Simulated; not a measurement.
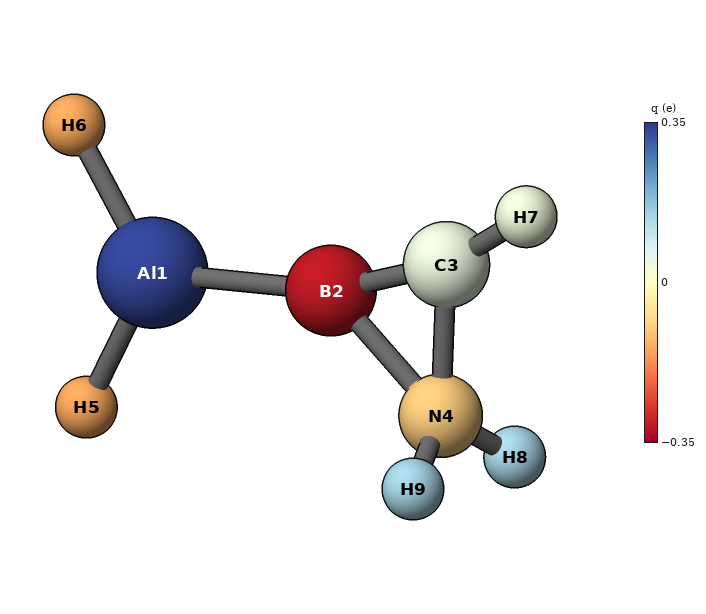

Atoms are coloured by their Mulliken charges. The geometry was computed by an optimisation with PBE-D4/def2-SVP. No frequency run is at hand to confirm it as a minimum. Level of theory: RKS PBE-D4/def2-SVP.

List the Mulliken charges.

```tsv
atom	value (e)
Al1	0.33
B2	−0.31
C3	0.04
N4	−0.09
H5	−0.14
H6	−0.14
H7	0.03
H8	0.14
H9	0.14
```

Mulliken values depend strongly on the basis set and can even reverse the polarity of a bond.

Time and hardware: a run of the calculation behind this (9 atoms in its input) needed 57 s on 2 threads of Intel Xeon Platinum 8259CL. The host was shared, so the time is rough. The program was a development build.
